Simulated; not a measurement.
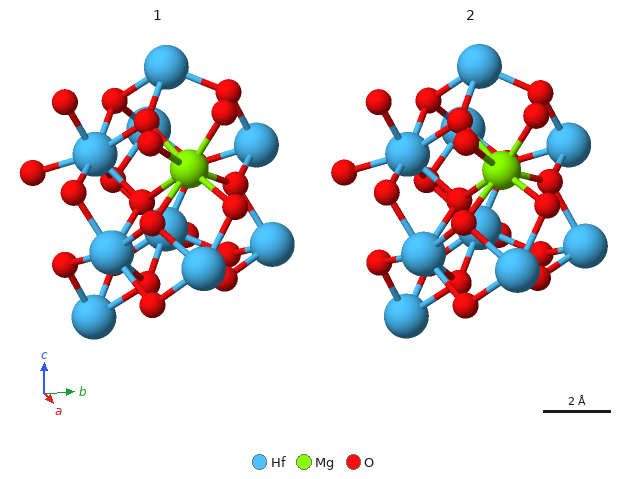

Two geometries of a defect cell of composition Hf₃₀Mg₂O₆₄, drawn at one scale. One is the start of a relaxation, the other its converged end. A ball-and-stick model of the atoms within 4.2 Å of the atom that moves most (axes of the cell of the calculation (origin shifted)), seen slightly off an axis.

Computed with DFT, PBEsol, PAW, plane waves. Set-up: plane-wave cutoff 420 eV; k-point mesh 1 × 1 × 1; mesh shifted by (0.25, 0.25, 0.25); collinear spin; atoms relaxed in a fixed cell; force threshold 0.03 eV/Å; at most 80 steps.

**Which one is relaxed?**

Structure 1 is the relaxed one. The largest move is that of an O atom, 0.16 Å along [−2 −3 −2]. By element the largest moves are O 0.16 Å, Hf 0.09 Å, Mg 0.08 Å. The lattice vectors keep their values. Some distances before and after: Mg–O 2.254 → 2.427 Å, Hf–O 2.250 → 2.148 Å, Hf–O 2.215 → 2.115 Å, Hf–O 2.086 → 2.172 Å. Bond angles that change, for instance: Hf–O–Mg 128.7° → 123.3°, Hf–O–Hf 101.8° → 106.8°, Hf–O–Hf 108.6° → 113.1°. After 5 geometry steps the energy has fallen by 1.418 eV per cell of the calculation. Largest force component: 1.5 eV/Å at the start, 0.026 eV/Å at the end. Cost: 13 s on 1 × NVIDIA GB200 with 8 threads of Arm Neoverse-V2, peak memory 2.2 GiB.
